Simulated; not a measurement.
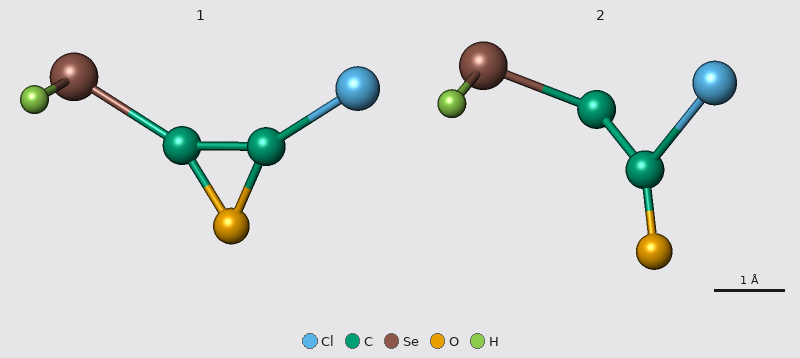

Two geometries of C2HClOSe, drawn at one scale. One is the start of a relaxation, the other its converged end. Style: ball-and-stick. Shown from a free direction.

All numbers below come from RKS PBE-D4/def2-SVP. (no spin polarisation; force threshold 0.015 eV/Å; at most 40 steps)

Question: Which of the two is the end point?

Answer: Structure 2 is the relaxed one. The run was meant to prepare an end point of a later path (torsion) calculation, from a guessed geometry; whether the relaxed structure still is that end point isn't judged here. After 17 geometry steps the energy has fallen by 80.3 kcal/mol. Largest force component: 6.2 eV/Å at the start, 0.011 eV/Å at the end. The largest move after the best rigid fit is that of a C atom, 0.72 Å. By element the largest moves are C 0.72 Å, O 0.65 Å, Cl 0.64 Å, Se 0.31 Å, H 0.29 Å. Some distances before and after: C–O 1.372 → 2.427 Å, C–O 1.357 → 1.198 Å, C–Se 1.908 → 1.773 Å, C–Cl 1.799 → 1.885 Å. Bonds break: C–O (1.37 → 2.43 Å). Bond angles that change, for instance: C–C–O 60.4° → 136.7°, Cl–C–C 150.9° → 99.8°, Cl–C–O 148.7° → 123.2°. Among other motions, groups turn about C–C by about 85°, C–Se by about 85°.

The PBE-D4/def2-SVP relaxation behind this (6 atoms in its input) needed 36 s of wall time on 2 threads of Arm Neoverse V1, with a peak memory of 0.15 GiB. The command was `dft run input.yaml --threads 2 --pin off --max-ram 3072MiB --backend cpu --events-out ev --progress --plain --runs-dir out`. The host was shared, and the program was a development build.
